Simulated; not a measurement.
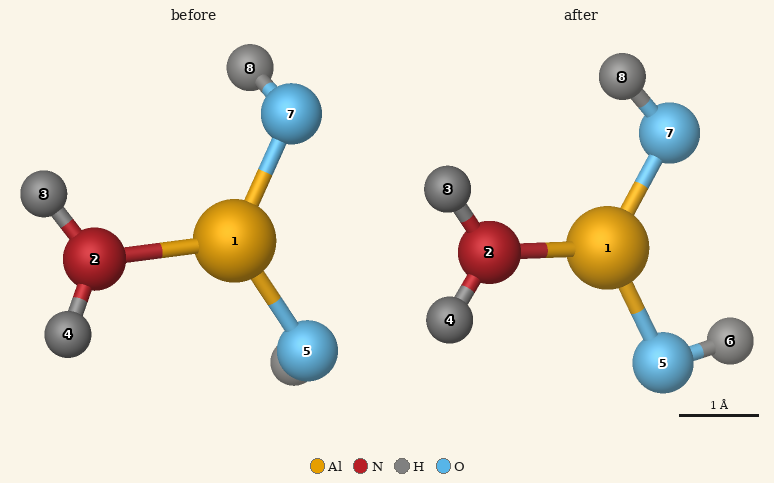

The structure of AlNH₄O₂ before (left) and after (right) a relaxation, at one scale.

The picture is a ball-and-stick view, seen at a tilt.

The run prepares the start of a later molecular dynamics calculation, from a guessed geometry.

Level of theory: RKS PBE0-D4/STO-3G. Settings: no spin polarisation; force threshold 0.02 eV/Å; at most 40 steps.

Question: Summarise the run.

Answer: After 9 accepted moves (10 points after the start) the energy has fallen by 29.6 kcal/mol. The largest force component goes from 4.4 to 0.0032 eV/Å. The line search rejected the trial step at point 8 of the run, counted from 0. The forces were under the threshold at step 7 (counted from 0), but the run went on from there. The largest move after the best rigid fit is that of H6, 0.78 Å. By element the largest moves are H 0.78 Å, O 0.61 Å, Al 0.30 Å, N 0.14 Å. Near-neighbour distances that change, for instance: Al1–N2 1.920 → 1.728 Å, Al1–O5 1.780 → 1.704 Å, Al1–O7 1.780 → 1.707 Å, N2–H3 1.060 → 1.030 Å. Among the angles between lasting bonds that change: H3–N2–H4 120.0° → 109.0°, Al1–N2–H3 120.0° → 126.3°, Al1–O5–H6 109.5° → 104.3°. Among other motions, groups turn about Al1–O5 by about 90°, Al1–O7 by about 65°.

Limits of the set-up: STO-3G is a minimal basis, so the numbers are rough.

Timing: the PBE0-D4/STO-3G relaxation behind this (8 atoms in its input) needed 17 s of wall time on one thread of Arm Neoverse V1, with a peak memory of 0.11 GiB. Launch command: `dft run input.yaml --threads 1 --pin off --max-ram 2048MiB --backend cpu --events-out ev --progress --plain --runs-dir out`. The host was shared, and the program was a development build.
